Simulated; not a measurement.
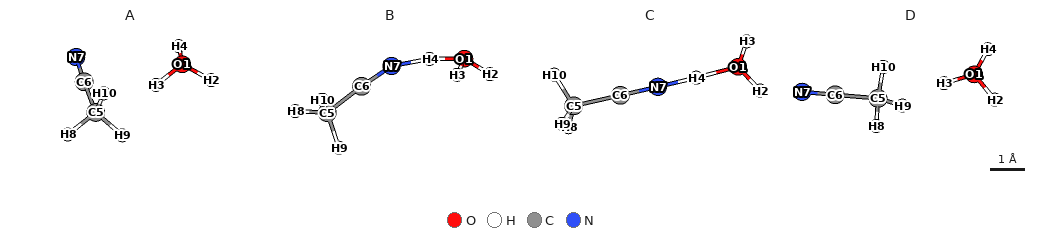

4 geometries from one relaxation of C$_{2}$H$_{6}$NO (charge +1) (coarse preliminary run), in shuffled order. A ball-and-stick model, seen at a tilt.

All numbers below come from RKS PBE-D4/def2-SVP. Set-up: force threshold 0.03 eV/Å; at most 250 steps.

### Put them in the order of the run, from the start to the converged end.

D, A, B, C. They are steps 0, 11, 22, 30, at +2.494 eV, +2.160 eV, +0.460 eV relative to the last. After 30 geometry steps the energy has fallen by 2.494 eV. Largest force component: 3.6 eV/Å at the start, 0.021 eV/Å at the end. The atom that moves furthest after the best rigid fit is N7 (3.69 Å). By element the largest moves are N 3.69 Å, H 2.87 Å, C 1.47 Å, O 0.88 Å. Some distances before and after: H4–N7 5.874 → 1.190 Å, O1–H4 0.981 → 1.296 Å, O1–H3 1.017 → 0.979 Å, C6–N7 1.139 → 1.162 Å. New bonds form, among them: H4–N7 (5.87 → 1.19 Å). Among the angles between lasting bonds that change: H9–C5–H10 115.2° → 109.3°, H2–O1–H3 113.1° → 107.4°, C6–C5–H9 105.6° → 109.7°.

Time and hardware: the run behind this (10 atoms in its input) needed 22 s of wall time on 4 threads of Arm Neoverse V1. Launch command: `dft run in.yaml --threads 4 --pin off --events-out ev --progress --plain --max-ram 9574MiB`. The host was shared with other jobs. The program was a development build.
